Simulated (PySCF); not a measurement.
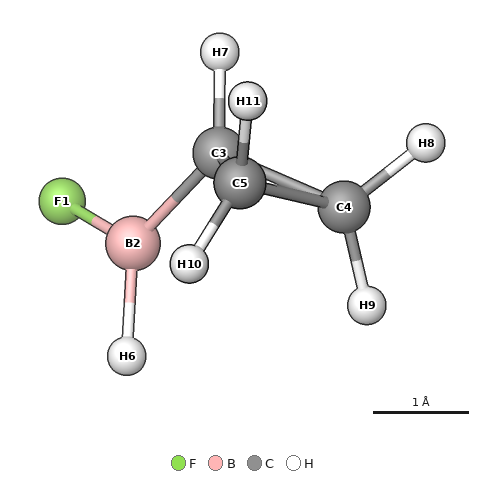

**Figure 1.** The input geometry (ball-and-stick view, seen at a tilt; atoms are numbered from 1 in the order of the input). Bond lengths as drawn: B–C 1.54 Å, B–F 1.33 Å, B–H 1.22 Å, C–C 1.48 to 1.52 Å and C–H 1.09 Å.

**Core-level calculation of C₃H₆BF**

C₃H₆BF, SMILES FBC1CC1, computed with delta-SCF UKS SCAN, pcX-1 on the ionised atom, pcseg-1 elsewhere, spin-free X2C (PySCF 2.14.0).

Figures and captions count atoms from 1; the log counts them from 0 in places.

### What the program printed
```
ground state, core basis on atom 0 (F), 110 functions
  cycle   1  E = -242.56309543  |g| = 6.10e-01
  cycle   2  E = -242.46378666  |g| = 1.01e+00
  cycle   3  E = -242.62857696  |g| = 1.07e-01
  cycle   4  E = -242.63068368  |g| = 4.27e-02
  cycle   5  E = -242.63106392  |g| = 7.50e-03
  cycle   6  E = -242.63107488  |g| = 3.07e-03
  cycle   7  E = -242.63107711  |g| = 9.99e-04
  cycle   8  E = -242.63107842  |g| = 3.97e-04
  E(ground) = -242.63495765 Eh
hole in F 1s of atom 0
  cycle   1  E = -216.28276495  |g| = 2.57e+00
  cycle   2  E = -216.11587345  |g| = 2.11e+00
[... 47 cycles left out ...]
  cycle   2  E = -230.67748480  |g| = 1.84e+00
  cycle   3  E = -231.88537965  |g| = 3.62e-01
  cycle   4  E = -231.92981543  |g| = 1.58e-01
  cycle   5  E = -231.93706076  |g| = 7.29e-02
  cycle   6  E = -231.93873547  |g| = 1.80e-02
  cycle   7  E = -231.93888996  |g| = 5.33e-03
  cycle   8  E = -231.93890944  |g| = 2.05e-03
  cycle   9  E = -231.93891389  |g| = 1.12e-03
  cycle  10  E = -231.93891428  |g| = 6.02e-04
  cycle  11  E = -231.93891468  |g| = 1.22e-04
  E(ion) = -231.93864798 Eh   <S^2> = 0.7703   hole on atom = 1.000   binding energy = 291.068 eV
```

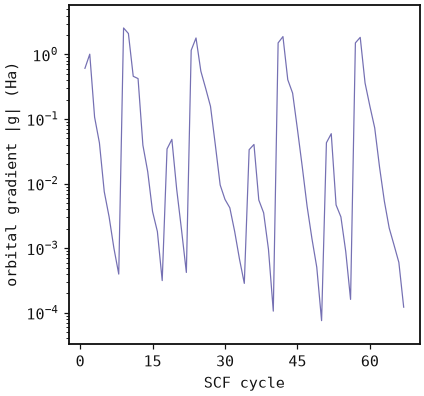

**Figure 2.** Convergence of the self-consistent field: orbital gradient |g| against the SCF cycle. All cycles printed in the log are drawn one after another.

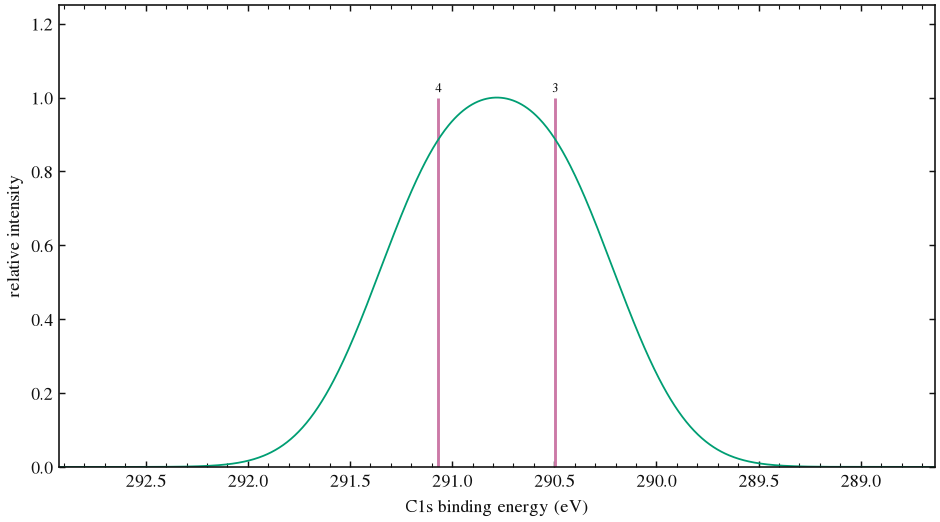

**Figure 3.** C1s binding energies by ΔSCF of the atoms computed, labelled by atom number, with a Gaussian envelope of 0.8 eV full width. They run from 290.49 eV (atom 3) to 291.07 eV (atom 4).

This output came from the following input.

### The input
```
{"job": {"kind": "xps", "basis": "pcX-1"}, "charge": 0, "multiplicity": 1}
F      2.521893    -0.278498     1.135547
B      1.558423    -0.290159     0.224780
C      0.125760     0.132290     0.581748
C     -1.007861    -0.593946    -0.132296
C     -0.699023     0.800501    -0.510227
H      1.862653    -0.653304    -0.894476
H     -0.082671     0.457717     1.606049
H     -1.906570    -0.793584     0.456515
H     -0.738546    -1.394998    -0.826645
H     -0.216251     0.987537    -1.473588
H     -1.379171     1.592349    -0.186659
```

The first line tells a small driver script what to run in PySCF; the rest is the geometry in Å.

Launched with:
```bash
OMP_NUM_THREADS=1 python <driver script> task.json out
```

### Summary

| quantity | value |
| --- | --- |
| outcome | converged |
| hardware | 1 CPU thread, shared host |
| wall time | 12 s |
| peak memory | 0.55 GiB |

Hardware used: one thread of Arm Neoverse V2. The machine was shared with other jobs.
